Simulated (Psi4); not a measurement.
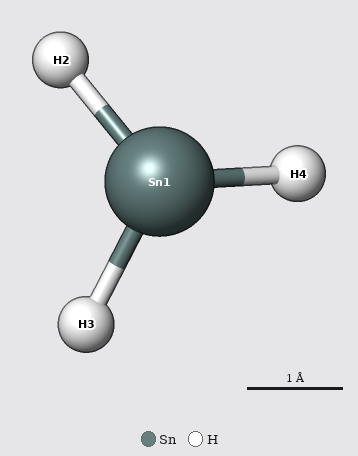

**Figure 1.** The structure (ball-and-stick view, seen at a tilt; atoms are numbered from 1 in the order of the input). Sticks mark near contacts.

**Single-point calculation, with input and output: SnH3**

The run: single-point calculation of SnH3, multiplicity 2. Method and program: PBE/def2-TZVP, UKS, core potentials def2 (Psi4 1.11).

The geometry comes from this level: PBE0-D4/def2-TZVP.

Output
```
Psi4 1.11 release

   => Loading Basis Set <=

    Name: DEF2-TZVP
    Role: ORBITAL
    Keyword: BASIS

    !!!  WARNING: ECP capability is in beta. Please check occupations closely.  !!!

         ---------------------------------------------------------
                                   SCF
                              UKS Reference
                        1 Threads,   1525 MiB Core
         ---------------------------------------------------------

  ==> Geometry <==

    Molecular point group: c1
    Full point group: C1

    Geometry (in Angstrom), charge = 0, multiplicity = 2:

       Center              X                  Y                   Z               Mass
    ------------   -----------------  -----------------  -----------------  -----------------
         SN           0.008734025595    -0.006444961532    -0.008743863979   119.902201630000
         H            0.783734025595     0.216155038468     1.504656136021     1.007825032230
         H           -1.396465974405    -0.967044961532     0.198956136021     1.007825032230
         H           -0.426365974405     1.517655038468    -0.663343863979     1.007825032230

  Running in c1 symmetry.

  Rotational constants: A =      3.43553  B =      3.43536  C =      2.12854 [cm^-1]
  Rotational constants: A = 102994.45594  B = 102989.53702  C =  63812.04097 [MHz]
  Nuclear repulsion =   20.933398960836097

  Charge       = 0
  Multiplicity = 2
  Electrons    = 25
  Nalpha       = 13
  Nbeta        = 12

  ==> Algorithm <==

  SCF Algorithm Type is PK.
  DIIS enabled.
  MOM disabled.
  Fractional occupation disabled.
  Guess Type is SAD.
  Energy threshold   = 1.00e-02
  Density threshold  = 1.00e-02
  Integral threshold = 1.00e-12

  ==> Primary Basis <==

  Basis Set: DEF2-TZVP
    Blend: DEF2-TZVP
    Number of shells: 28
    Number of basis functions: 68
    Number of Cartesian functions: 77
    Spherical Harmonics?: true
    Max angular momentum: 3

  Core potential: DEF2-TZVP
    Number of shells: 4
    Number of ECP primitives: 18
    Number of ECP core electrons: 28
    Max angular momentum: 3

  ==> DFT Potential <==

   => LibXC <=

    Version 7.1.2

   => Composite Functional: PBE <=

    PBE GGA Exchange-Correlation Functional

    Deriv               =              1
    GGA                 =           TRUE
    Meta                =          FALSE

    Exchange Hybrid     =          FALSE
    MP2 Hybrid          =          FALSE

   => Exchange Functionals <=

    1.0000     XC_GGA_X_PBE

   => Correlation Functionals <=

    1.0000     XC_GGA_C_PBE

   => LibXC Density Thresholds  <==

    XC_GGA_C_PBE:  1.00E-12
    XC_GGA_X_PBE:  1.00E-15

   => Molecular Quadrature <=

    Radial Scheme          =       TREUTLER
    Pruning Scheme         =           NONE
    Nuclear Scheme         =       TREUTLER

    Blocking Scheme        =         OCTREE
    BS radius alpha        =              1
    Pruning alpha          =              1
    Radial Points          =             99
    Spherical Points       =            590
    Total Points           =         224154
    Total Blocks           =           1681
    Max Points             =            256
    Max Functions          =             68
    Weights Tolerance      =       1.00E-15

  ==> Integral Setup <==

  Using in-core PK algorithm.
   Calculation information:
      Number of atoms:                   4
      Number of AO shells:              28
      Number of primitives:             47
      Number of atomic orbitals:        77
      Number of basis functions:        68

      Integral cutoff                 1.00e-12
      Number of threads:                 1

  Performing in-core PK
  Using 5506062 doubles for integral storage.
  We computed 82570 shell quartets total.
  Whereas there are 82621 unique shell quartets.

  ==> DiskJK: Disk-Based J/K Matrices <==

    J tasked:                  Yes
    K tasked:                   No
    wK tasked:                  No
    Memory [MiB]:              743
    Schwarz Cutoff:          1E-12

  Cached 100.0% of DFT collocation blocks in 0.391 [GiB].

  Minimum eigenvalue in the overlap matrix is 4.1001698434E-03.
  Reciprocal condition number of the overlap matrix is 9.2592968322E-04.
    Using symmetric orthogonalization.

  ==> Pre-Iterations <==

  SCF Guess: Superposition of Atomic Densities via on-the-fly atomic UHF (no occupation information).

 WARNING: Atomic UHF is not converging! Try casting from a smaller basis or call Rob at CCMST.
   -------------------------
    Irrep   Nso     Nmo
   -------------------------
     A         68      68
   -------------------------
    Total      68      68
   -------------------------

  ==> Iterations <==

                        Total Energy        Delta E     RMS |[F,P]|

   @UKS iter SAD:  -214.86612120304875   -2.14866e+02   0.00000e+00
   @UKS iter   1:  -215.81989075528779   -9.53770e-01   9.68276e-03 ADIIS/DIIS
   @UKS iter   2:  -215.76799442743220    5.18963e-02   1.29937e-02 ADIIS/DIIS
   @UKS iter   3:  -216.02595292955360   -2.57959e-01   5.14743e-04 ADIIS/DIIS
   @UKS iter   4:  -216.02677350105563   -8.20572e-04   2.97920e-04 ADIIS/DIIS
  Energy and wave function converged.

  ==> Post-Iterations <==

   Electrons on quadrature grid:
      Nalpha   =   13.0000000191 ; deviation = 1.906e-08
      Nbeta    =   12.0000000227 ; deviation = 2.266e-08
      Ntotal   =   25.0000000417 ; deviation = 4.172e-08

   @Spin Contamination Metric:   1.197176674E-03
   @S^2 Expected:                7.500000000E-01
   @S^2 Observed:                7.511971767E-01
   @S   Expected:                5.000000000E-01
   @S   Observed:                5.000000000E-01

    Orbital Energies [Eh]
    ---------------------

    Alpha Occupied:

       1A     -4.895334     2A     -3.278517     3A     -3.273593
       4A     -3.273584     5A     -0.940993     6A     -0.940978
       7A     -0.940725     8A     -0.936105     9A     -0.936095
      10A     -0.469872    11A     -0.297627    12A     -0.297599
      13A     -0.189748

    Alpha Virtual:

      14A     -0.015332    15A     -0.003490    16A     -0.003488
      17A      0.074235    18A      0.074238    19A      0.078096
      20A      0.115639    21A      0.127690    22A      0.127695
      23A      0.227650    24A      0.268408    25A      0.268416
      26A      0.333577    27A      0.384539    28A      0.384555
      29A      0.612110    30A      0.624573    31A      0.624577
      32A      0.636229    33A      0.636235    34A      0.638970
      35A      0.663613    36A      0.833121    37A      0.833132
      38A      0.892807    39A      1.021311    40A      1.021317
      41A      1.039137    42A      1.098767    43A      1.098777
      44A      1.547713    45A      1.581524    46A      1.581579
      47A      1.637329    48A      1.637386    49A      1.668455
      50A      1.995107    51A      2.095580    52A      2.095648
      53A      2.133874    54A      2.201174    55A      2.228013
      56A      2.228021    57A      2.308784    58A      2.308790
      59A      2.319232    60A      2.539028    61A      2.682018
      62A      2.682088    63A      3.304350    64A     36.020593
      65A     36.644210    66A     36.733944    67A     36.733964
      68A    113.410875

    Beta Occupied:

       1A     -4.894032     2A     -3.275431     3A     -3.272942
       4A     -3.272933     5A     -0.937429     6A     -0.937410
       7A     -0.935175     8A     -0.933411     9A     -0.933395
      10A     -0.455465    11A     -0.289194    12A     -0.289178

    Beta Virtual:

      13A     -0.146854    14A     -0.004705    15A      0.010801
      16A      0.010824    17A      0.082313    18A      0.082318
      19A      0.101271    20A      0.144304    21A      0.146061
      22A      0.146080    23A      0.245203    24A      0.279104
      25A      0.279117    26A      0.343290    27A      0.400330
      28A      0.400332    29A      0.618004    30A      0.641191
      31A      0.641203    32A      0.661159    33A      0.661173
      34A      0.665626    35A      0.689883    36A      0.855439
      37A      0.855451    38A      0.912842    39A      1.038386
      40A      1.038411    41A      1.063146    42A      1.112650
      43A      1.112679    44A      1.559543    45A      1.589512
      46A      1.589527    47A      1.649390    48A      1.649401
      49A      1.677218    50A      2.008729    51A      2.104753
      52A      2.104775    53A      2.142218    54A      2.210522
      55A      2.241136    56A      2.241146    57A      2.321246
      58A      2.321256    59A      2.323951    60A      2.547380
      61A      2.691483    62A      2.691501    63A      3.315120
      64A     36.022471    65A     36.649498    66A     36.734670
      67A     36.734692    68A    113.411657

    Final Occupation by Irrep:
              A
    DOCC [    12 ]
    SOCC [     1 ]
    NA   [    13 ]
    NB   [    12 ]

  @UKS Final Energy:  -216.02677350105563

   => Energetics <=

    Nuclear Repulsion Energy =             20.9333989608360973
    One-Electron Energy =                -419.5624820458272666
    Two-Electron Energy =                 201.6819022640786443
    DFT Exchange-Correlation Energy =     -19.0795926801431079
    Empirical Dispersion Energy =           0.0000000000000000
    VV10 Nonlocal Energy =                  0.0000000000000000
    Total Energy =                       -216.0267735010556294

  UHF NO Occupations:
  HONO-2 :   11  A 1.9998505
  HONO-1 :   12  A 1.9997359
  HONO-0 :   13  A 1.0000000
  LUNO+0 :   14  A 0.0002641
  LUNO+1 :   15  A 0.0001495
  LUNO+2 :   16  A 0.0001487
  LUNO+3 :   17  A 0.0000097

Computation Completed

Properties will be evaluated at   0.000000,   0.000000,   0.000000 [a0]

Properties computed using the SCF density matrix

 Multipole Moments:

 ------------------------------------------------------------------------------------
     Multipole            Electronic (a.u.)      Nuclear  (a.u.)        Total (a.u.)
 ------------------------------------------------------------------------------------

 L = 1.  Multiply by 2.5417464519 to convert [e a0] to [Debye]
 Dipole X            :          1.6597278           -1.6005023            0.0592254
 Dipole Y            :         -1.2254134            1.1810334           -0.0443800
 Dipole Z            :         -1.6620568            1.6023052           -0.0597516
 Magnitude           :                                                    0.0951183

 ------------------------------------------------------------------------------------

	total time  =          5 seconds =       0.08 minutes

    Psi4 run time: 0:00:04.41
```

The run was set up as follows.

The input (job.dat)
```
memory 1600 MB

molecule geom {
  0 2
  Sn     0.280200    -0.211600    -0.271700
  H      1.055200     0.011000     1.241700
  H     -1.125000    -1.172200    -0.064000
  H     -0.154900     1.312500    -0.926300
  units angstrom
  symmetry c1
}

set {
  reference uks
  puream true
  scf_type pk
  dft_radial_points 99
  dft_spherical_points 590
  d_convergence 0.01
  e_convergence 0.01
  maxiter 150
}

energy('pbe/def2-TZVP')
```

Run as:
```bash
psi4 job.dat job.out -n 1
```

Summary

| quantity | value |
| --- | --- |
| outcome | converged |
| total energy | −216.026774 hartree |
| basis functions | 68 |
| ⟨S²⟩ | 0.751 |
| dipole moment | 0.24 D |
| hardware | 1 thread of Intel Xeon (Sapphire Rapids), 64 GiB of memory available, shared host |
| wall time | 5.4 s |
| peak memory | 0.66 GiB |

These settings are looser than, or depart from, a standard set-up, so the numbers are not reference values for this system.
